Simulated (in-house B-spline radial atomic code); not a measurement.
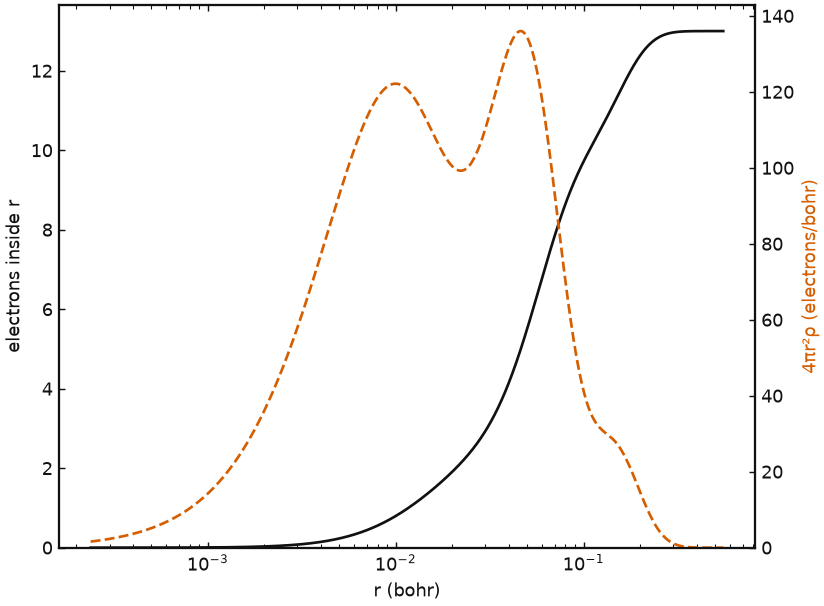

System: the Po⁷¹⁺ ion, configuration [Ne] 3s2 3p1 (open shells shared over both j by 2j + 1). All numbers are computed, not measured: Dirac-Hartree-Fock, average of configuration, Fermi nucleus, basis-set limit (an in-house B-spline radial code).

The plot shows the number of electrons inside radius r (solid) and the radial density 4πr²ρ (dashed).

What does the plot show?

Answer. The count levels off at 13 electrons. Half of them lie within 0.0577 bohr, 90 % within 0.165 bohr and 99 % within 0.257 bohr. The radial density has a minimum at 0.022 bohr, where the count stands at 2.1; this parts the shells that the density resolves.

The calculation behind this took 0.37 s (wall time) on one thread (processor not recorded).
